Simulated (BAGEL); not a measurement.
# doublet C2HAlClF+: levels of theory compared

Wanted: a comparison of 5 runs (UHF/STO-3G, ROHF/6-31G*, UHF/6-31G*, ROHF/cc-pVDZ, UHF/cc-pVDZ) of doublet C2HAlClF+. 

The results are computed with BAGEL 1.2.2.

3 further runs of the same task are left out: 2 that didn't finish, 1 set aside as unsound or not needed.

## (1) Starting point

C2HAlClF+: 6 atoms, total charge +1, spin state doublet. As SMILES of the parent species, `C#[C][Al]([F])[Cl]`. The coordinates come from a PBE0-D4/def2-TZVP relaxation. That shape belongs to the parent species and isn't relaxed for this state.

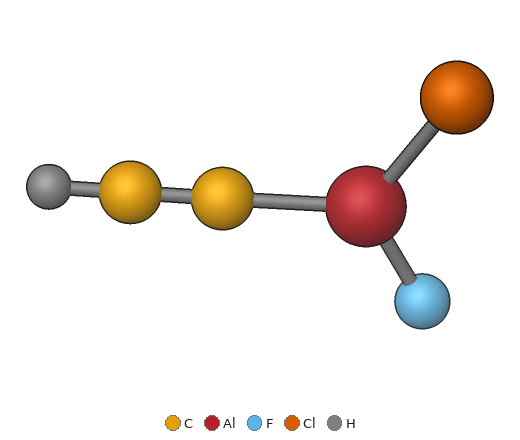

The structure, seen from a chosen angle (carbon amber, aluminium red, fluorine blue, chlorine orange, hydrogen grey).

## (2) The energy at UHF/STO-3G (density fitting with qzvpp-jkfit) (run 1)

File hf.json:

```json
{ "bagel": [

{
  "title": "molecule",
  "basis": "sto-3g",
  "df_basis": "qzvpp-jkfit",
  "angstrom": "true",
  "geometry": [
    { "atom": "C", "xyz": [       0.079200,       0.550300,       1.791600 ] },
    { "atom": "C", "xyz": [       0.021300,       0.146100,       0.654200 ] },
    { "atom": "Al", "xyz": [      -0.061900,      -0.456300,      -1.122700 ] },
    { "atom": "F", "xyz": [      -0.437800,      -2.016700,      -1.442100 ] },
    { "atom": "Cl", "xyz": [       0.311400,       0.805300,      -2.722900 ] },
    { "atom": "H", "xyz": [       0.130000,       0.907400,       2.795800 ] }
  ]
},

{ "title": "uhf", "charge": 1, "nopen": 1 },

{ "title": "print", "file": "orbitals.molden", "orbitals": "true" }

]}
```

The run is started by

```sh
$ BAGEL_NUM_THREADS=1 BAGEL hf.json > hf.out
```

The program printed:

```text
* using 1 threads per process

  ===============================================================
  ===============================================================

  *** Geometry ***

  { "atom" : "C", "xyz" : [      0.149666,      1.039916,      3.385633 ] },
  { "atom" : "C", "xyz" : [      0.040251,      0.276089,      1.236259 ] },
  { "atom" : "Al", "xyz" : [     -0.116974,     -0.862282,     -2.121596 ] },
  { "atom" : "F", "xyz" : [     -0.827322,     -3.811011,     -2.725174 ] },
  { "atom" : "Cl", "xyz" : [      0.588461,      1.521796,     -5.145535 ] },
  { "atom" : "H", "xyz" : [      0.245664,      1.714737,      5.283296 ] },

  Number of auxiliary basis functions:      501

  Since a DF basis is specified, we compute 2- and 3-index integrals:
    o Being stored without compression. Storage requirement is 0.005 GB

  Number of basis functions:       34
  Number of electrons      :       52

    * METHOD: MOLECULE                             0.19

  *** Open-shell HF ***

  === Nuclear Repulsion ===
   223.1688638546

      * DIIS with orbital gradients will be used.

  === UHF iteration (sto-3g) ===
      0       -866.65178318          0.03333029           0.06
      1       -866.79520828          0.01066518           0.05
      2       -866.80545474          0.00453533           0.05
      3       -866.80734587          0.00106480           0.05
      4       -866.80755286          0.00042679           0.05
      5       -866.80760466          0.00015506           0.05
      6       -866.80762826          0.00009193           0.05
      7       -866.80764136          0.00006607           0.05
      8       -866.80766640          0.00002052           0.05
      9       -866.80767754          0.00000822           0.05
[... 17 lines of this table left out ...]
     27       -866.80771646          0.00000001           0.06
     28       -866.80771646          0.00000001           0.05
     29       -866.80771646          0.00000001           0.05
     30       -866.80771646          0.00000001           0.05
    * SCF iteration converged.

    * S^2 (UHF) is 0.7597

    * Permanent dipole moment:
           (    0.068730,    -0.385796,    -4.401298) a.u.

    * METHOD: UHF                                  1.75

    * METHOD: PRINT                                0.00

  ===============================================================
```

It took 2.1 s on 1 thread of Arm Neoverse V1, shared host; peak memory 0.081 GiB.

## (3) A single-point energy at ROHF/6-31G(d) (density fitting with qzvpp-jkfit, spherical functions) (run 2)

File input.json:

```json
{ "bagel" : [

{
  "title" : "molecule",
  "basis" : "6-31gs.json",
  "df_basis" : "qzvpp-jkfit",
  "angstrom" : true,
  "geometry" : [
    { "atom" : "C", "xyz" : [    0.079200,    0.550300,    1.791600 ] },
    { "atom" : "C", "xyz" : [    0.021300,    0.146100,    0.654200 ] },
    { "atom" : "Al", "xyz" : [   -0.061900,   -0.456300,   -1.122700 ] },
    { "atom" : "F", "xyz" : [   -0.437800,   -2.016700,   -1.442100 ] },
    { "atom" : "Cl", "xyz" : [    0.311400,    0.805300,   -2.722900 ] },
    { "atom" : "H", "xyz" : [    0.130000,    0.907400,    2.795800 ] }
  ]
},
{ "title" : "rohf", "charge" : 1, "nopen" : 1 },
{ "title" : "print", "file" : "orbitals.molden", "orbitals" : true }

]}
```

The basis set 6-31G* is read from a file made from the Basis Set Exchange's data (not shown).

The run is started by

```sh
$ BAGEL_NUM_THREADS=1 BAGEL input.json > input.out
```

The program printed:

```text
* using 1 threads per process

  ===============================================================
  ===============================================================

  *** Geometry ***

  { "atom" : "C", "xyz" : [      0.149666,      1.039916,      3.385633 ] },
  { "atom" : "C", "xyz" : [      0.040251,      0.276089,      1.236259 ] },
  { "atom" : "Al", "xyz" : [     -0.116974,     -0.862282,     -2.121596 ] },
  { "atom" : "F", "xyz" : [     -0.827322,     -3.811011,     -2.725174 ] },
  { "atom" : "Cl", "xyz" : [      0.588461,      1.521796,     -5.145535 ] },
  { "atom" : "H", "xyz" : [      0.245664,      1.714737,      5.283296 ] },

  Number of auxiliary basis functions:      501

  Since a DF basis is specified, we compute 2- and 3-index integrals:
    o Being stored without compression. Storage requirement is 0.026 GB

  Number of basis functions:       80
  Number of electrons      :       52

    * METHOD: MOLECULE                             0.26

  *** Open-shell HF ***

  === Nuclear Repulsion ===
   223.1688638546

      * DIIS with orbital gradients will be used.

  === ROHF iteration (6-31gs.json) ===
      0       -876.68763243          0.03679866           0.14
      1       -876.82233003          0.02306259           0.14
      2       -876.86048109          0.01448698           0.14
      3       -876.88493658          0.00083361           0.14
      4       -876.88513723          0.00030111           0.15
      5       -876.88516795          0.00010857           0.14
      6       -876.88517733          0.00007436           0.14
      7       -876.88518110          0.00003964           0.14
      8       -876.88518269          0.00001762           0.14
      9       -876.88518314          0.00000641           0.14
[... 15 lines of this table left out ...]
     25       -876.88518302          0.00000003           0.14
     26       -876.88518302          0.00000002           0.14
     27       -876.88518302          0.00000001           0.14
     28       -876.88518302          0.00000001           0.14
    * SCF iteration converged.

    * S^2 (ROHF) is 0.7500

    * Permanent dipole moment:
           (   -0.106619,    -1.101580,    -4.467701) a.u.

    * METHOD: ROHF                                 4.26

    * METHOD: PRINT                                0.02

  ===============================================================
```

Run time: 4.8 s. Hardware: 1 thread of Arm Neoverse V1, shared host; peak memory 0.12 GiB.

Runs 3 to 4 aren't shown in full; the table further down has their settings and results.

## (4) A single-point energy at UHF/cc-pVDZ (density fitting with qzvpp-jkfit) (run 5)

File input.json:

```json
{ "bagel": [

{
  "title": "molecule",
  "basis": "cc-pvdz.json",
  "df_basis": "qzvpp-jkfit",
  "angstrom": "true",
  "geometry": [
    { "atom": "C", "xyz": [       0.079200,       0.550300,       1.791600 ] },
    { "atom": "C", "xyz": [       0.021300,       0.146100,       0.654200 ] },
    { "atom": "Al", "xyz": [      -0.061900,      -0.456300,      -1.122700 ] },
    { "atom": "F", "xyz": [      -0.437800,      -2.016700,      -1.442100 ] },
    { "atom": "Cl", "xyz": [       0.311400,       0.805300,      -2.722900 ] },
    { "atom": "H", "xyz": [       0.130000,       0.907400,       2.795800 ] }
  ]
},

{
  "title": "uhf",
  "charge": 1,
  "nopen": 1
},

{
  "title": "print",
  "file": "orbitals.molden",
  "orbitals": "true"
}

]}
```

The basis set cc-pVDZ is read from a file made from the Basis Set Exchange's data (not shown).

The run is started by

```sh
$ BAGEL_NUM_THREADS=1 BAGEL input.json > input.out
```

The program printed:

```text
* using 1 threads per process

  ===============================================================
  ===============================================================

  *** Geometry ***

  { "atom" : "C", "xyz" : [      0.149666,      1.039916,      3.385633 ] },
  { "atom" : "C", "xyz" : [      0.040251,      0.276089,      1.236259 ] },
  { "atom" : "Al", "xyz" : [     -0.116974,     -0.862282,     -2.121596 ] },
  { "atom" : "F", "xyz" : [     -0.827322,     -3.811011,     -2.725174 ] },
  { "atom" : "Cl", "xyz" : [      0.588461,      1.521796,     -5.145535 ] },
  { "atom" : "H", "xyz" : [      0.245664,      1.714737,      5.283296 ] },

  Number of auxiliary basis functions:      501

  Since a DF basis is specified, we compute 2- and 3-index integrals:
    o Being stored without compression. Storage requirement is 0.028 GB

  Number of basis functions:       83
  Number of electrons      :       52

    * METHOD: MOLECULE                             0.25

  *** Open-shell HF ***

  === Nuclear Repulsion ===
   223.1688638546

      * DIIS with orbital gradients will be used.

  === UHF iteration (cc-pvdz.json) ===
      0       -876.71730082          0.02895962           0.15
      1       -876.85443282          0.01831460           0.15
      2       -876.89536756          0.01119206           0.15
      3       -876.92349712          0.00086088           0.16
      4       -876.92374864          0.00027793           0.15
      5       -876.92378272          0.00010554           0.15
      6       -876.92379851          0.00006996           0.16
      7       -876.92380583          0.00004321           0.15
      8       -876.92381146          0.00002689           0.15
      9       -876.92381525          0.00001178           0.15
[... 27 lines of this table left out ...]
     37       -876.92382321          0.00000002           0.15
     38       -876.92382321          0.00000001           0.14
     39       -876.92382321          0.00000001           0.15
     40       -876.92382321          0.00000001           0.15
    * SCF iteration converged.

    * S^2 (UHF) is 0.7554

    * Permanent dipole moment:
           (   -0.143478,    -1.235020,    -4.369111) a.u.

    * METHOD: UHF                                  6.29

    * METHOD: PRINT                                0.02

  ===============================================================
```

It took 6.9 s on 1 thread of Arm Neoverse V1, shared host; peak memory 0.12 GiB.

## (5) All runs side by side

```csv
run,level,energy (Eh),⟨S²⟩,wall time
1,UHF/STO-3G (density fitting with qzvpp-jkfit),-866.807716,0.760,2.1 s
2,"ROHF/6-31G* (density fitting with qzvpp-jkfit, spherical functions)",-876.885183,0.750,4.8 s
3,"UHF/6-31G* (density fitting with qzvpp-jkfit, spherical functions)",-876.887275,0.755,6 s
4,ROHF/cc-pVDZ (density fitting with qzvpp-jkfit),-876.921571,0.750,4.8 s
5,UHF/cc-pVDZ (density fitting with qzvpp-jkfit),-876.923823,0.755,6.9 s
```

## (6) Outcome

| quantity | value |
| --- | --- |
| run 5: total energy | -876.92382 Eh |
| run 5: ⟨S²⟩ | 0.755 |

**Reading.** In run 1 the basis is minimal, so the values are rough. All runs together took 25 s, the longest 6.9 s.
